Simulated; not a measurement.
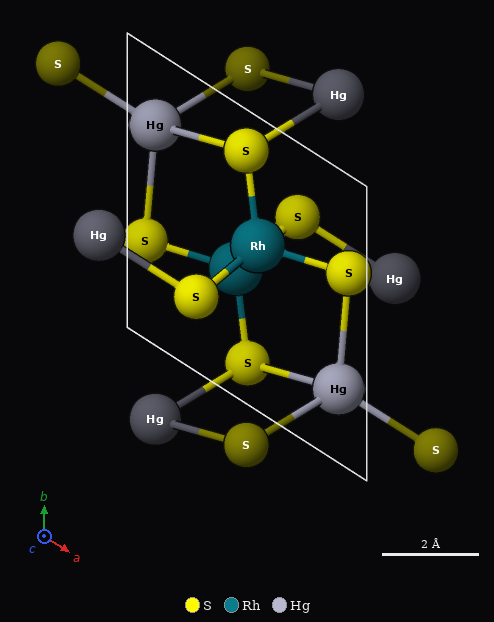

The structure as given in the input (ball-and-stick view of the cell of the calculation, along the c axis; neighbours outside the cell are drawn fainter). Near neighbours in the crystal (not all of them lie inside the picture): S has 1 Hg at 2.41 to 2.53 Å and 1 Rh at 2.01 to 2.02 Å; S has 2 Hg at 2.62 to 2.80 Å and 1 Rh at 2.01 Å; Rh has 1 Rh at 2.24 Å and 3 S at 2.01 to 2.02 Å; Hg has 4 S at 2.41 to 2.80 Å.

# HgRhS3: molecular dynamics (part 1 of 2)

- system: HgRhS3 (10 atoms in the cell)
- method: DFT with PBE, PAW plane waves, no spin polarisation

The structure is a generated one, with these elements put on the sites of a known structure type; it need not be a known phase.

The input
```yaml
crystal:
  lattice:
    - [6.18806, 0.0, 0.0]
    - [-3.019015, 5.412969, 0.0]
    - [-1.907391, -1.937421, 6.508054]
  atoms:
    - { symbol: S, position: [0.0761, 0.3345, 0.1901] }
    - { symbol: S, position: [0.9239, 0.6655, 0.8099] }
    - { symbol: S, position: [0.2883, 0.2543, 0.7368] }
    - { symbol: S, position: [0.7117, 0.7457, 0.2632] }
    - { symbol: S, position: [0.5024, 0.1401, 0.2804] }
    - { symbol: S, position: [0.4976, 0.8599, 0.7196] }
    - { symbol: Rh, position: [0.4546, 0.4375, 0.3312] }
    - { symbol: Rh, position: [0.5454, 0.5625, 0.6688] }
    - { symbol: Hg, position: [0.8822, 0.2511, 0.661] }
    - { symbol: Hg, position: [0.1178, 0.7489, 0.339] }
kpoints:
  mp_grid: { grid: [3, 3, 2] }
magnetization:
  spin_polarized: false
scf:
  occupations: { method: fermi_dirac, width: 0.05 }
hamiltonian:
  pseudopotentials: { kind: paw }
  xc: pbe
basis:
  ecutwfc: 420
md:
  timestep: 0.5
  n_steps: 30
  ensemble: npt_langevin
  temperature: 1200.0
  initial_velocities: maxwell_boltzmann
  seed: 872398
  pressure: 0.0
```

Run on 2 threads of Intel Xeon (Sapphire Rapids), 64 GiB of memory available, shared host.

Command:
```bash
dft run input.yaml --threads 2 --pin off --max-ram 2560MiB --backend cpu --events-out ev --progress --plain --runs-dir out
```

Output
```
Warning: md: disabling space-group detection — thermal motion breaks the input geometry's symmetry, so no spatial operation reduces the k-mesh or symmetrises the density; time reversal is kept, so that k and −k are solved as one point where they differ and the mesh holds both, and exact exchange and, on two spinor components, a DFT+U term hold to it where the run has them: on two components no moment then forms, and a state that bears one, which a typed moment (crystal.atoms[].spin; refused beside efield: under a hybrid functional) reaches, can lie lower, under hf by electronvolts; crystal.symmetry.detect: false (a key that needs symmetry detection or time reversal refuses this as the deck is read) with time_reversal: false beside it drops time reversal too
Engine: dft, x86_64-unknown-linux-gnu
Pseudopotentials: kind: paw
Pseudopotential: S, paw, valence charge 6, recommended cutoff 420 eV (normal), S.paw
Pseudopotential: Rh, paw, valence charge 17, recommended cutoff 420 eV (normal), Rh.paw
Pseudopotential: Hg, paw, valence charge 20, recommended cutoff 420 eV (normal), Hg.paw
Functional definition: PBE
  parameter kappa = 0.804
  parameter beta = 0.06672455060314922
  exchange = pbe_x(kappa = kappa, mu = beta*pi^2/3)
  correlation = pbe_c(beta = beta)
Crystal: 10 atoms, lattice volume = 217.992 Å³
Basis set: ecut = 420 eV (smoothed over ±3.0 %; plane waves to 437.0 eV, density to 1747.9 eV), 4525 PW (Γ), exchange–correlation on 90×90×100 points (8 copies of the dense FFT grid, shifted against one another)
Bands: 66, of which v1, the nominal top of the filled ones, is band 55 counted from 1 (54 counted from 0)
Symmetry: 1 space group operations
k-points: 10 of 18 (time reversal used)
Non-local potential: S, projectors of the file, l = 0: 2, l = 1: 2, l = 2: 2
Non-local potential: Rh, projectors of the file, l = 0: 3, l = 1: 2, l = 2: 2, l = 3: 1
Non-local potential: Hg, projectors of the file, l = 0: 3, l = 1: 2, l = 2: 2, l = 3: 1
PAW form: soft (Blöchl's): semilocal exchange-correlation on the pseudo side does not see the compensation charge
PAW one-centre angular grid: S, 110 points (default); XC on 64 Gauss nodes
PAW one-centre angular grid: Rh, 590 points (default); XC on 64 Gauss nodes
PAW one-centre angular grid: Hg, 590 points (default); XC on 64 Gauss nodes
Initial density: superposition of atomic densities (neutral atoms: chi_scale 0, normalization atom), corrected by the library's trained network
Initial wavefunctions: pseudopotential atomic-orbital guess
Functional: x = pbe(κ = 0.804, μ = 0.2195149727645171), c = pbe(β = 0.06672455060314922)
SCF iter   1: F=—  HF=-45840.807306 eV  |F-HF|=—  |Δ(HF+E_count)|=         —  Δρ=7.04e-3  dr2=1.78e-1  ethr=1.77e-3  ⟨swp⟩=6.5  Hψ=2606  notcnv=0  defer=3
preconditioner: auto → LDOS  [insulator: Δε(μ)=0.207 eV  Ē_g=8.861 eV  σ=0.050 eV  W_gap=0.75  n_scr=54 (ndim 8)  ℏωp=22.2 eV  f_vac=0.051  D(μ)=1.74/eV (n_scr^D=4)  ε∞_Penn≈7.3  β→1.0]
SCF iter   2: F=—  HF=-45840.787127 eV  |F-HF|=—  |Δ(HF+E_count)|=   2.02e-2  Δρ=4.56e-3  dr2=8.43e-2  ethr=1.62e-4  ⟨swp⟩=3.8  Hψ=1346  notcnv=0  defer=23
SCF iter   3: F=—  HF=-45840.774390 eV  |F-HF|=—  |Δ(HF+E_count)|=   1.27e-2  Δρ=9.89e-4  dr2=6.74e-3  ethr=7.67e-5  ⟨swp⟩=2.1  Hψ=1030  notcnv=0  defer=23
SCF iter   4: F=—  HF=-45840.773062 eV  |F-HF|=—  |Δ(HF+E_count)|=   1.33e-3  Δρ=2.61e-4  dr2=2.39e-4  ethr=6.12e-6  ⟨swp⟩=2.0  Hψ=968  notcnv=0  defer=23
SCF iter   5: F=—  HF=-45840.773048 eV  |F-HF|=—  |Δ(HF+E_count)|=   1.46e-5  Δρ=7.04e-5  dr2=4.30e-6  ethr=2.18e-7  ⟨swp⟩=2.0  Hψ=1012  notcnv=0  defer=23
SCF iter   6: F=—  HF=-45840.773047 eV  |F-HF|=—  |Δ(HF+E_count)|=   9.64e-7  Δρ=1.66e-5  dr2=5.32e-7  ethr=3.91e-9  ⟨swp⟩=2.0  Hψ=1052  notcnv=0  defer=23
SCF iter   7: F=—  HF=-45840.773047 eV  |F-HF|=—  |Δ(HF+E_count)|=   3.62e-7  Δρ=5.20e-6  dr2=7.65e-8  ethr=4.84e-10  ⟨swp⟩=2.1  Hψ=976  notcnv=0  defer=23
SCF iter   8: F=-45840.773047 eV  HF=-45840.773047 eV  |F-HF|=2.68e-9  |Δ(HF+E_count)|=   2.10e-8  Δρ=1.48e-6  dr2=3.89e-9  ethr=9.09e-12  ⟨swp⟩=3.0  Hψ=2601  notcnv=0
SCF 1 converged in 8 iterations: F = -45840.773047 eV  dr2 = 3.89e-9
  greatest PAW one-centre occupation: 1.000 electrons in one spin orbital (limit 2), on the Hg atom at site 8 (counted from 0), in its partial waves of l = 0
md step     0: t =     0.00 fs  T =  1080.0 K  F+E_penalty+E_count = -45840.77304700 eV  E_kin = 1.396008 eV  conserved = -45839.93383524 eV  P_inst = 19.2421 GPa  V = 217.9923 Å³  selection 1  (8 SCF iters)
Crystal: 10 atoms, lattice volume = 218.015 Å³
Initial density: handed on by an earlier stage of this run
Initial wavefunctions: those handed on with the density
iter 1 solved again at ethr=8.73e-7 eV; its pass at ethr=3.10e-3 eV (dr2=9.60e-4 eV) is discarded
SCF iter   1: F=—  HF=-45840.793517 eV  |F-HF|=—  |Δ(HF+E_count)|=         —  Δρ=6.26e-4  dr2=3.90e-4  ethr=8.73e-7  ⟨swp⟩=3.1  Hψ=2908  notcnv=0
preconditioner: auto → LDOS  [insulator: Δε(μ)=0.190 eV  Ē_g=8.852 eV  σ=0.050 eV  W_gap=0.72  n_scr=54 (ndim 8)  ℏωp=22.2 eV  f_vac=0.050  D(μ)=1.90/eV (n_scr^D=8)  ε∞_Penn≈7.3  β→1.0]
SCF iter   2: F=—  HF=-45840.793497 eV  |F-HF|=—  |Δ(HF+E_count)|=   1.91e-5  Δρ=3.11e-4  dr2=2.25e-4  ethr=3.55e-7  ⟨swp⟩=2.0  Hψ=1111  notcnv=0
SCF iter   3: F=—  HF=-45840.793443 eV  |F-HF|=—  |Δ(HF+E_count)|=   5.46e-5  Δρ=6.02e-5  dr2=1.02e-5  ethr=2.05e-7  ⟨swp⟩=2.0  Hψ=1060  notcnv=0
SCF iter   4: F=—  HF=-45840.793472 eV  |F-HF|=—  |Δ(HF+E_count)|=   2.90e-5  Δρ=1.68e-5  dr2=9.06e-7  ethr=9.28e-9  ⟨swp⟩=2.0  Hψ=1017  notcnv=0
SCF iter   5: F=—  HF=-45840.793433 eV  |F-HF|=—  |Δ(HF+E_count)|=   3.90e-5  Δρ=3.82e-6  dr2=2.36e-8  ethr=8.24e-10  ⟨swp⟩=2.0  Hψ=996  notcnv=0
SCF iter   6: F=-45840.793433 eV  HF=-45840.793433 eV  |F-HF|=1.02e-10  |Δ(HF+E_count)|=  1.60e-10  Δρ=1.00e-6  dr2=1.85e-9  ethr=9.09e-12  ⟨swp⟩=4.0  Hψ=2196  notcnv=0
SCF 2 converged in 6 iterations: F = -45840.793433 eV  dr2 = 1.85e-9
  greatest PAW one-centre occupation: 1.000 electrons in one spin orbital (limit 2), on the Hg atom at site 9 (counted from 0), in its partial waves of l = 0
md step     1: t =     0.50 fs  T =  1024.9 K  F+E_penalty+E_count = -45840.79343291 eV  E_kin = 1.324736 eV  conserved = -45839.93385420 eV  P_inst = 19.1110 GPa  V = 218.0149 Å³  selection 1  (6 SCF iters)
[... from here on the SCF iterations and repeated set-up lines of each step are left out, up to the last step ...]
SCF 3 converged in 6 iterations: F = -45840.828339 eV  dr2 = 2.07e-9
md step     2: t =     1.00 fs  T =  1081.8 K  F+E_penalty+E_count = -45840.82833910 eV  E_kin = 1.398284 eV  conserved = -45839.93388457 eV  P_inst = 18.9822 GPa  V = 218.0915 Å³  selection 1  (6 SCF iters)
SCF 4 converged in 6 iterations: F = -45840.874571 eV  dr2 = 2.56e-9
md step     3: t =     1.50 fs  T =  1040.7 K  F+E_penalty+E_count = -45840.87457094 eV  E_kin = 1.345216 eV  conserved = -45839.93391388 eV  P_inst = 18.7324 GPa  V = 218.2318 Å³  selection 1  (6 SCF iters)
SCF 5 converged in 6 iterations: F = -45840.930677 eV  dr2 = 3.05e-9
md step     4: t =     2.00 fs  T =  1036.9 K  F+E_penalty+E_count = -45840.93067679 eV  E_kin = 1.340267 eV  conserved = -45839.93396320 eV  P_inst = 18.4551 GPa  V = 218.4177 Å³  selection 1  (6 SCF iters)
SCF 6 converged in 4 iterations: F = -45840.997791 eV  dr2 = 3.00e-9
md step     5: t =     2.50 fs  T =  1117.6 K  F+E_penalty+E_count = -45840.99779133 eV  E_kin = 1.444667 eV  conserved = -45839.93403782 eV  P_inst = 18.1775 GPa  V = 218.6305 Å³  selection 1  (4 SCF iters)
SCF 7 converged in 4 iterations: F = -45841.073431 eV  dr2 = 2.39e-9
md step     6: t =     3.00 fs  T =  1138.0 K  F+E_penalty+E_count = -45841.07343111 eV  E_kin = 1.470941 eV  conserved = -45839.93406865 eV  P_inst = 17.8185 GPa  V = 218.8539 Å³  selection 1  (4 SCF iters)
SCF 8 converged in 4 iterations: F = -45841.156359 eV  dr2 = 3.51e-9
md step     7: t =     3.50 fs  T =  1161.9 K  F+E_penalty+E_count = -45841.15635906 eV  E_kin = 1.501906 eV  conserved = -45839.93414719 eV  P_inst = 17.4196 GPa  V = 219.1105 Å³  selection 1  (4 SCF iters)
SCF 9 converged in 5 iterations: F = -45841.247816 eV  dr2 = 1.33e-10
md step     8: t =     4.00 fs  T =  1297.1 K  F+E_penalty+E_count = -45841.24781639 eV  E_kin = 1.676661 eV  conserved = -45839.93422718 eV  P_inst = 17.0415 GPa  V = 219.4088 Å³  selection 1  (5 SCF iters)
SCF 10 converged in 4 iterations: F = -45841.343966 eV  dr2 = 4.14e-9
md step     9: t =     4.50 fs  T =  1304.7 K  F+E_penalty+E_count = -45841.34396564 eV  E_kin = 1.686426 eV  conserved = -45839.93426043 eV  P_inst = 16.5521 GPa  V = 219.7249 Å³  selection 1  (4 SCF iters)
SCF 11 converged in 6 iterations: F = -45841.442844 eV  dr2 = 3.55e-9
md step    10: t =     5.00 fs  T =  1372.7 K  F+E_penalty+E_count = -45841.44284425 eV  E_kin = 1.774392 eV  conserved = -45839.93434265 eV  P_inst = 16.0755 GPa  V = 220.0767 Å³  selection 1  (6 SCF iters)
SCF 12 converged in 4 iterations: F = -45841.545300 eV  dr2 = 4.84e-9
md step    11: t =     5.50 fs  T =  1474.4 K  F+E_penalty+E_count = -45841.54530021 eV  E_kin = 1.905754 eV  conserved = -45839.93442951 eV  P_inst = 15.5889 GPa  V = 220.4653 Å³  selection 1  (4 SCF iters)
SCF 13 converged in 4 iterations: F = -45841.649888 eV  dr2 = 7.41e-9
md step    12: t =     6.00 fs  T =  1554.6 K  F+E_penalty+E_count = -45841.64988805 eV  E_kin = 2.009460 eV  conserved = -45839.93447118 eV  P_inst = 15.0647 GPa  V = 220.8702 Å³  selection 1  (4 SCF iters)
SCF 14 converged in 6 iterations: F = -45841.755853 eV  dr2 = 9.30e-10
md step    13: t =     6.50 fs  T =  1663.3 K  F+E_penalty+E_count = -45841.75585266 eV  E_kin = 2.149926 eV  conserved = -45839.93455114 eV  P_inst = 14.5340 GPa  V = 221.3005 Å³  selection 1  (6 SCF iters)
SCF 15 converged in 5 iterations: F = -45841.864173 eV  dr2 = 6.15e-9
md step    14: t =     7.00 fs  T =  1729.0 K  F+E_penalty+E_count = -45841.86417254 eV  E_kin = 2.234866 eV  conserved = -45839.93466022 eV  P_inst = 13.9393 GPa  V = 221.7821 Å³  selection 1  (5 SCF iters)
SCF 16 converged in 5 iterations: F = -45841.974872 eV  dr2 = 2.87e-10
md step    15: t =     7.50 fs  T =  1816.5 K  F+E_penalty+E_count = -45841.97487234 eV  E_kin = 2.347960 eV  conserved = -45839.93477893 eV  P_inst = 13.3195 GPa  V = 222.3197 Å³  selection 1  (5 SCF iters)
SCF 17 converged in 4 iterations: F = -45842.083010 eV  dr2 = 3.63e-9
md step    16: t =     8.00 fs  T =  1812.3 K  F+E_penalty+E_count = -45842.08301024 eV  E_kin = 2.342624 eV  conserved = -45839.93476318 eV  P_inst = 12.6304 GPa  V = 222.8941 Å³  selection 1  (4 SCF iters)
SCF 18 converged in 4 iterations: F = -45842.185964 eV  dr2 = 5.44e-9
md step    17: t =     8.50 fs  T =  1901.6 K  F+E_penalty+E_count = -45842.18596417 eV  E_kin = 2.458060 eV  conserved = -45839.93481741 eV  P_inst = 12.0012 GPa  V = 223.4829 Å³  selection 1  (4 SCF iters)
SCF 19 converged in 4 iterations: F = -45842.283391 eV  dr2 = 3.88e-9
md step    18: t =     9.00 fs  T =  1808.3 K  F+E_penalty+E_count = -45842.28339117 eV  E_kin = 2.337406 eV  conserved = -45839.93481327 eV  P_inst = 11.2621 GPa  V = 224.0831 Å³  selection 1  (4 SCF iters)
SCF 20 converged in 5 iterations: F = -45842.376317 eV  dr2 = 7.80e-9
md step    19: t =     9.50 fs  T =  1943.8 K  F+E_penalty+E_count = -45842.37631681 eV  E_kin = 2.512568 eV  conserved = -45839.93491611 eV  P_inst = 10.6542 GPa  V = 224.7280 Å³  selection 1  (5 SCF iters)
SCF 21 converged in 6 iterations: F = -45842.465073 eV  dr2 = 4.67e-9
md step    20: t =    10.00 fs  T =  1935.7 K  F+E_penalty+E_count = -45842.46507314 eV  E_kin = 2.502040 eV  conserved = -45839.93493532 eV  P_inst = 9.9453 GPa  V = 225.4238 Å³  selection 1  (6 SCF iters)
SCF 22 converged in 5 iterations: F = -45842.547146 eV  dr2 = 6.99e-10
md step    21: t =    10.50 fs  T =  1925.4 K  F+E_penalty+E_count = -45842.54714570 eV  E_kin = 2.488738 eV  conserved = -45839.93494078 eV  P_inst = 9.2404 GPa  V = 226.1532 Å³  selection 1  (5 SCF iters)
SCF 23 converged in 4 iterations: F = -45842.622419 eV  dr2 = 1.54e-9
md step    22: t =    11.00 fs  T =  1868.3 K  F+E_penalty+E_count = -45842.62241895 eV  E_kin = 2.414967 eV  conserved = -45839.93497791 eV  P_inst = 8.5088 GPa  V = 226.9296 Å³  selection 1  (4 SCF iters)
SCF 24 converged in 4 iterations: F = -45842.690967 eV  dr2 = 2.76e-9
md step    23: t =    11.50 fs  T =  1909.9 K  F+E_penalty+E_count = -45842.69096749 eV  E_kin = 2.468682 eV  conserved = -45839.93501539 eV  P_inst = 7.8377 GPa  V = 227.7452 Å³  selection 1  (4 SCF iters)
SCF 25 converged in 6 iterations: F = -45842.752543 eV  dr2 = 1.89e-9
md step    24: t =    12.00 fs  T =  1919.0 K  F+E_penalty+E_count = -45842.75254313 eV  E_kin = 2.480477 eV  conserved = -45839.93503518 eV  P_inst = 7.1504 GPa  V = 228.5920 Å³  selection 1  (6 SCF iters)
SCF 26 converged in 5 iterations: F = -45842.806194 eV  dr2 = 5.59e-9
md step    25: t =    12.50 fs  T =  1920.4 K  F+E_penalty+E_count = -45842.80619395 eV  E_kin = 2.482264 eV  conserved = -45839.93500610 eV  P_inst = 6.4716 GPa  V = 229.4524 Å³  selection 1  (5 SCF iters)
SCF 27 converged in 5 iterations: F = -45842.851923 eV  dr2 = 5.62e-10
md step    26: t =    13.00 fs  T =  1934.5 K  F+E_penalty+E_count = -45842.85192301 eV  E_kin = 2.500592 eV  conserved = -45839.93501720 eV  P_inst = 5.8159 GPa  V = 230.3212 Å³  selection 1  (5 SCF iters)
SCF 28 converged in 4 iterations: F = -45842.889430 eV  dr2 = 4.33e-9
md step    27: t =    13.50 fs  T =  1974.7 K  F+E_penalty+E_count = -45842.88942990 eV  E_kin = 2.552541 eV  conserved = -45839.93498981 eV  P_inst = 5.1939 GPa  V = 231.1906 Å³  selection 1  (4 SCF iters)
SCF 29 converged in 6 iterations: F = -45842.918022 eV  dr2 = 2.94e-9
md step    28: t =    14.00 fs  T =  2008.6 K  F+E_penalty+E_count = -45842.91802218 eV  E_kin = 2.596285 eV  conserved = -45839.93492478 eV  P_inst = 4.5995 GPa  V = 232.0247 Å³  selection 1  (6 SCF iters)
SCF 30 converged in 5 iterations: F = -45842.938767 eV  dr2 = 2.17e-9
md step    29: t =    14.50 fs  T =  1917.9 K  F+E_penalty+E_count = -45842.93876691 eV  E_kin = 2.479020 eV  conserved = -45839.93490549 eV  P_inst = 3.9579 GPa  V = 232.8434 Å³  selection 1  (5 SCF iters)
Crystal: 10 atoms, lattice volume = 233.692 Å³
Basis set: ecut = 420 eV (smoothed over ±3.0 %; plane waves to 437.0 eV, density to 1747.9 eV), 4843 PW (Γ), exchange–correlation on 90×90×100 points (8 copies of the dense FFT grid, shifted against one another)
iter 1 solved again at ethr=1.24e-6 eV; its pass at ethr=3.10e-3 eV (dr2=1.36e-3 eV) is discarded
SCF iter   1: F=—  HF=-45842.952339 eV  |F-HF|=—  |Δ(HF+E_count)|=         —  Δρ=6.81e-4  dr2=1.01e-3  ethr=1.24e-6  ⟨swp⟩=2.1  Hψ=2852  notcnv=0
preconditioner: auto → LDOS  [insulator: Δε(μ)=0.134 eV  Ē_g=8.148 eV  σ=0.050 eV  W_gap=0.56  n_scr=58 (ndim 8)  ℏωp=21.5 eV  f_vac=0.044  D(μ)=3.35/eV (n_scr^D=16)  ε∞_Penn≈7.9  β→1.0]
SCF iter   2: F=—  HF=-45842.952307 eV  |F-HF|=—  |Δ(HF+E_count)|=   3.21e-5  Δρ=4.28e-4  dr2=5.37e-4  ethr=9.17e-7  ⟨swp⟩=2.0  Hψ=1091  notcnv=0
SCF iter   3: F=—  HF=-45842.952192 eV  |F-HF|=—  |Δ(HF+E_count)|=   1.15e-4  Δρ=8.30e-5  dr2=2.19e-5  ethr=4.88e-7  ⟨swp⟩=2.0  Hψ=928  notcnv=0
SCF iter   4: F=—  HF=-45842.952217 eV  |F-HF|=—  |Δ(HF+E_count)|=   2.56e-5  Δρ=1.98e-5  dr2=1.34e-6  ethr=1.99e-8  ⟨swp⟩=2.0  Hψ=1051  notcnv=0
SCF iter   5: F=—  HF=-45842.952354 eV  |F-HF|=—  |Δ(HF+E_count)|=   1.37e-4  Δρ=5.67e-6  dr2=9.10e-8  ethr=1.22e-9  ⟨swp⟩=2.0  Hψ=991  notcnv=0
SCF iter   6: F=-45842.952354 eV  HF=-45842.952354 eV  |F-HF|=2.50e-9  |Δ(HF+E_count)|=   2.61e-9  Δρ=1.57e-6  dr2=2.91e-9  ethr=9.09e-12  ⟨swp⟩=4.7  Hψ=2215  notcnv=0
SCF 31 converged in 6 iterations: F = -45842.952354 eV  dr2 = 2.91e-9
md step    30: t =    15.00 fs  T =  1922.4 K  F+E_penalty+E_count = -45842.95235416 eV  E_kin = 2.484870 eV  conserved = -45839.93492986 eV  P_inst = 3.3835 GPa  V = 233.6924 Å³  selection 1  (6 SCF iters)
Basis set: ecut = 420 eV, 4563 PW (Γ), exchange–correlation on 90×90×100 points (8 copies of the dense FFT grid, shifted against one another)
Initial wavefunctions: pseudopotential atomic-orbital guess (no wavefunctions were taken with the density)
iter 1 solved again at ethr=4.06e-7 eV; its pass at ethr=3.10e-3 eV (dr2=4.47e-4 eV) is discarded
SCF iter   1: F=—  HF=-45842.952326 eV  |F-HF|=—  |Δ(HF+E_count)|=         —  Δρ=2.92e-6  dr2=6.74e-9  ethr=4.06e-7  ⟨swp⟩=3.0  Hψ=4220  notcnv=0
eigensolver tolerance schedule: the retry pair's looser diagonalisation over-reported the residual by 66212.65 of it (diagonalisation noise at an unbounded share of the residual, at the tolerance the schedule requests for it); recorded, not acted on — ethr = c·dr2/N_el stays at c = 1.0e-1
preconditioner: auto → LDOS  [insulator: Δε(μ)=0.136 eV  Ē_g=8.149 eV  σ=0.050 eV  W_gap=0.57  n_scr=58 (ndim 8)  ℏωp=21.5 eV  f_vac=0.044  D(μ)=3.33/eV (n_scr^D=16)  ε∞_Penn≈7.9  β→1.0]
SCF iter   2: F=—  HF=-45842.952345 eV  |F-HF|=—  |Δ(HF+E_count)|=   1.94e-5  Δρ=1.67e-6  dr2=8.09e-9  ethr=6.13e-12  ⟨swp⟩=5.0  Hψ=2741  notcnv=0
SCF iter   3: F=-45842.952345 eV  HF=-45842.952345 eV  |F-HF|=4.95e-10  |Δ(HF+E_count)|=   2.06e-9  Δρ=4.89e-7  dr2=7.25e-10  ethr=6.13e-12  ⟨swp⟩=2.0  Hψ=2283  notcnv=0
SCF 32 converged in 3 iterations: F = -45842.952345 eV  dr2 = 7.25e-10
```

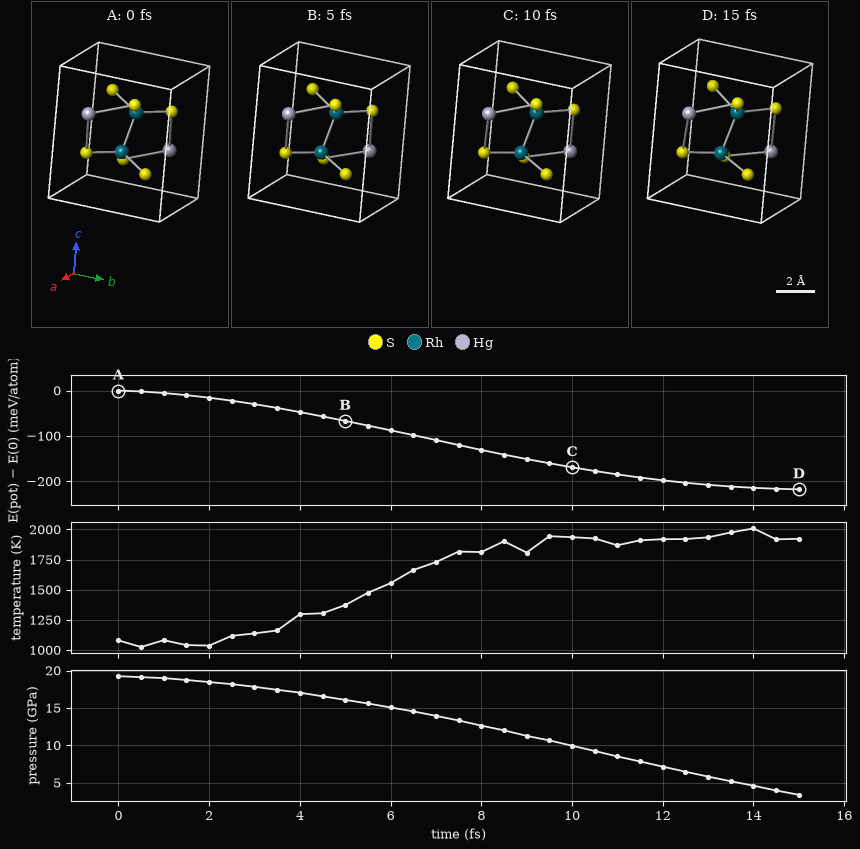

Frames of the molecular dynamics (ball-and-stick, simulation cell, seen slightly off an axis) above the curves, on which the letters mark them. The trajectory kept here has 31 frames over 15 fs. The temperature starts at 1080 K, ranges from 1025 to 2009 K and averages 1907 K over the second half. The potential energy ends 217.9 meV/atom below its first value. The conserved quantity stays within 0.12 meV/atom. With the common drift removed, the root-mean-square displacement is 0.14 Å, and S1 has moved furthest (0.23 Å).

The run behind this (10 atoms in its input) took 2 min on 2 threads of Intel Xeon Platinum 8488C (Sapphire Rapids). The machine was shared with other jobs. The program was a development build.
